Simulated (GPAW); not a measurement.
# A GW chain in GPAW: SbAs (buckled honeycomb monolayer), part 2 of 2

Aim: the G0W0 gap of SbAs (buckled honeycomb monolayer) on PBE, step by step.

GPAW 26.7.0; PBE and many-body steps on it, plane waves. Known limits of the many-body steps: not at the basis limit; no spin-orbit coupling.

So far. Step 3 (Ground state): The gap is indirect, with the least direct gap 0.25 eV higher. Step 4 (Empty states on the mesh, 6×6×1 mesh, 269 bands): On this mesh the gap is 1.491 eV.

## Step 5: Screening and self-energy, 6×6×1 mesh, 120 bands, screening to 48 eV

Now the one-shot GW correction: screening in the RPA, then the self-energy of the levels asked for.

This step: G0W0 on PBE, plane waves, PAW.

The input, run.py:

```python
import json
import numpy as np
from gpaw.mpi import world
from gpaw.response.g0w0 import G0W0

gw = G0W0('full.gpw',
    filename='gw',
    kpts=[0, 3],
    bands=(8, 12),
    ecut=48,
    nbands=120,
    truncation='2D',
    integrate_gamma='sphere',
    q0_correction=True,
    frequencies={'type': 'nonlinear', 'domega0': 0.15, 'omega2': 15.0},
    eta=0.1,
    nblocksmax=True)
gw.calculate()
res = {mode: {k: v for k, v in r.items() if k != 'sigma_eskwn'}
       for mode, r in gw.all_results.items()}

if world.rank == 0:
    with open('result.json', 'w') as f:
        json.dump(res, f, default=lambda x: x.tolist())
```

The run is started by

```bash
> mpirun -n 4 gpaw python run.py
```

Numbers of over 12 decimals in the logs are rounded to 6 here.

The program printed:

```text
Using integrator: PointIntegrator
NonLinearFrequencyDescriptor(from 0.000 to 75.270 eV, 164 points)
Nonperiodic BCs:  [False False  True]
Using integrator: PointIntegrator
NonLinearFrequencyDescriptor(from 0.000 to 75.270 eV, 164 points)
Nonperiodic BCs:  [False False  True]
Applying analytical 2D correction to W:
    Evaluating Gamma point contribution to W on a 21x21x1 grid
  ___  _ _ _
 |   || | | |
 | | || | | |
 |__ ||_____|
 |___|

BZ k-points: Symmetries present (total): 6

  [... matrices ...]
36 k-points: 6 x 6 x 1 Monkhorst-Pack grid + [1/12,1/12,0.000000]
7 k-points in the irreducible part of the Brillouin zone
       k-points in crystal coordinates                weights
   0:     0.00000000    0.00000000    0.00000000          1/36
   1:     0.16666667    0.00000000    0.00000000          6/36
   2:     0.33333333   -0.16666667    0.00000000          6/36
   3:     0.33333333    0.00000000    0.00000000          6/36
   4:     0.33333333    0.33333333    0.00000000          2/36
   5:     0.50000000    0.33333333    0.00000000         12/36
   6:     0.50000000    0.50000000    0.00000000          3/36

Distributing spins, k-points and bands (1 x 2 x 4) over 1 process
Number of blocks: 4

Quasi particle states:
k-points (IBZ indices): [0, 3]
Band range: (8, 12)
  [... matrices ...]
Computational parameters:
Plane wave cut-off: 48 eV
Number of bands: 120
Coulomb cutoff: 2D
Broadening: 0.1 eV

fxc modes: GW
Kernel: RPA
Using full-frequency real axis integration
Summing all q:

Calculating screened Coulomb potential
2D Coulomb truncation
NonLinearFrequencyDescriptor(from 0.000 to 75.270 eV, 164 points)
Removing empty qpoint cache files...

Calculating chi0 body with:
    Ground state adapter containing:
    Number of spins: 1
    Number of kpoints: 36
    Number of irreducible kpoints: 7
    Number of completely occupied states: 10
    Number of partially occupied states: 10
    Occupied states memory: 3.84521484375 M / cpu

    Linear response parametrization:
    q_c: [1.3877787807814457e-17, 1.3877787807814457e-17, 0.0]
    Number of frequency points: 164
    Planewave cutoff: 48.0
    Number of bands: 120
    Number of planewaves: 111
    Broadening (eta): 0.1
    comm.size: 4
    kncomm.size: 1
    blockcomm.size: 4

    Memory estimate of potentially large arrays:
        chi0_wGG: 7.708145 M / cpu
Integrating chi0 body.

Symmetries of q_c:
    Direct symmetries (Uq -> q): 6
    Indirect symmetries (TUq -> q): 6
In total 12 allowed symmetries.

  [... matrices ...]
7 groups of equivalent kpoints. 80.555556% reduction.

Integral kind: spectral function
Integrating chi0 head and wings.

Symmetries of q_c:
    Direct symmetries (Uq -> q): 6
    Indirect symmetries (TUq -> q): 6
In total 12 allowed symmetries.

  [... matrices ...]
7 groups of equivalent kpoints. 80.555556% reduction.

Integral kind: spectral function wings

Calculating chi0 body with:
    Ground state adapter containing:
    Number of spins: 1
    Number of kpoints: 36
    Number of irreducible kpoints: 7
    Number of completely occupied states: 10
    Number of partially occupied states: 10
[... the further q-points ...]

Results:
f:      Occupation numbers
eps:     KS-eigenvalues [eV]
vxc:     KS vxc [eV]
exx:     Exact exchange [eV]
sigma:   Self-energies [eV]
dsigma:  Self-energy derivatives
Z:       Renormalization factors
qp:      QP-energies [eV]

k-point 0 (0): (0.000, 0.000, 0.000)                GW
band       f     eps     vxc     exx   sigma  dsigma       Z      qp
                                                                   GW
   8   1.000  -1.532 -14.326 -15.514   0.866  -0.372   0.729  -1.767
   9   1.000  -1.532 -14.326 -15.514   0.866  -0.372   0.729  -1.767
  10   0.000   0.213 -12.950  -9.194  -2.656  -0.346   0.743   1.029
  11   0.000   1.790 -13.476  -9.219  -3.056  -0.403   0.713   2.647

k-point 1 (3): (0.333, 0.000, 0.000)                GW
band       f     eps     vxc     exx   sigma  dsigma       Z      qp
                                                                   GW
   8   1.000  -2.877 -13.516 -15.352   1.329  -0.387   0.721  -3.242
   9   1.000  -2.258 -12.713 -14.467   1.154  -0.400   0.714  -2.687
  10   0.000  -0.041 -11.168  -7.898  -2.472  -0.346   0.743   0.552
  11   0.000   1.977 -11.029  -6.981  -3.173  -0.386   0.722   2.608
```

It took 37 s on 4 MPI ranks of Arm Neoverse V1, shared host; peak memory 1.5 GiB.

This step gave:

* G0W0 gap on the points computed: 2.319 eV
* least direct G0W0 gap on the computed points: 2.796 eV
* Z at the valence top: 0.7291
* Z at the conduction bottom: 0.7427
* starting gap on the mesh: 1.491 eV
* k of the valence top: 0, 0, 0
* k of the conduction bottom: 0.3333, 0, 0

The gap on the mesh goes from 1.49 eV to 2.32 eV, a correction of +0.83 eV.

Limits: finite bands, cutoff and mesh; no spin-orbit coupling. v1 is the top filled band, c1 the lowest empty one. Levels before and after the correction, in eV, zero at the valence-band top of each column:

```tsv
	conduction bottom	valence top
Kohn-Sham	1.49	0.00
G0W0	2.32	0.00
```

```tsv
	level	energy (eV)
Kohn-Sham	Γ v2-v1	0.000
Kohn-Sham	Γ c1	1.745
Kohn-Sham	Γ c2	3.322
Kohn-Sham	(0.333 0 0) v2	-1.345
Kohn-Sham	(0.333 0 0) v1	-0.726
Kohn-Sham	(0.333 0 0) c1	1.491
Kohn-Sham	(0.333 0 0) c2	3.509
G0W0	Γ v2-v1	0.000
G0W0	Γ c1	2.796
G0W0	Γ c2	4.414
G0W0	(0.333 0 0) v2	-1.475
G0W0	(0.333 0 0) v1	-0.920
G0W0	(0.333 0 0) c1	2.319
G0W0	(0.333 0 0) c2	4.375
```

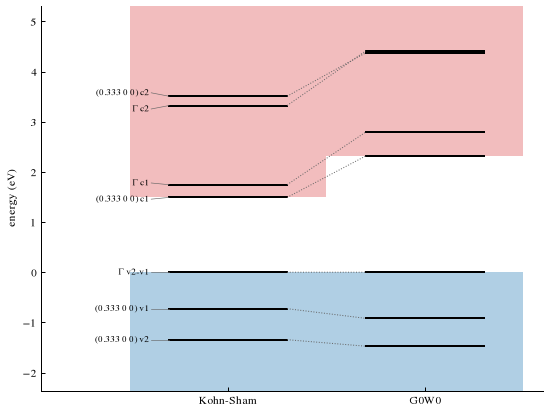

Levels before and after the correction. Shaded: valence and conduction bands.

## Step 6: Where the time went

Times are wall times on 4 MPI ranks of Arm Neoverse V1, shared host, good to a factor of about two.

```tsv
step	time	share	memory (GiB)
relaxation	40 s	24 %	0.95
ground state	6.3 s	4 %	0.72
empty states on the mesh	80 s	49 %	4.1
screening and self-energy	37 s	23 %	1.5
```

## Step 7: What came out

```
PBE gap              : 1.49 eV, indirect
G0W0 gap on the mesh : 2.32 eV
GW settings          : 6×6×1 mesh, 120 bands, screening to 48 eV, full frequency, Hilbert transform
known limits         : not at the basis limit; no spin-orbit coupling
```

In words: G0W0 moves the gap on the mesh from 1.49 eV to 2.32 eV (+0.83 eV), with Z of 0.73 and 0.74 at the edges. Only 2 of the mesh's irreducible points were corrected, so a valley elsewhere could overtake. The dearest step here is «empty states on the mesh». Bands and cutoff are finite, so the gap is not at the basis limit. The miss can reach some tenths of an eV and take either sign; the mesh is an error of its own. These stock PAW sets were not made for GW; the filled d or f shell of As lies in the frozen core, which bears on start and correction. In the G0W0 run levels were corrected at 2 k points alone, so a gap called «on the mesh» is the least over those, and an edge elsewhere would be missed. The many-body steps are scalar-relativistic: spin-orbit coupling is not in them.

[Paths, hosts, dates, memory and timing lines, banners, echoed tables and standing remarks are left out of the program output.]

[Logs are printed without paths, hosts, clocks, repeated set-up lines and the standing remarks that a program may print on its own settings, such as how far it seeks lower states.]

[Runs of the session that timed out or met a known fault of the program may be left out.]

[Hosts, paths, dates, database ids (printed as entryN), source tags and the programs' standing remarks are cut or masked in the printed files.]
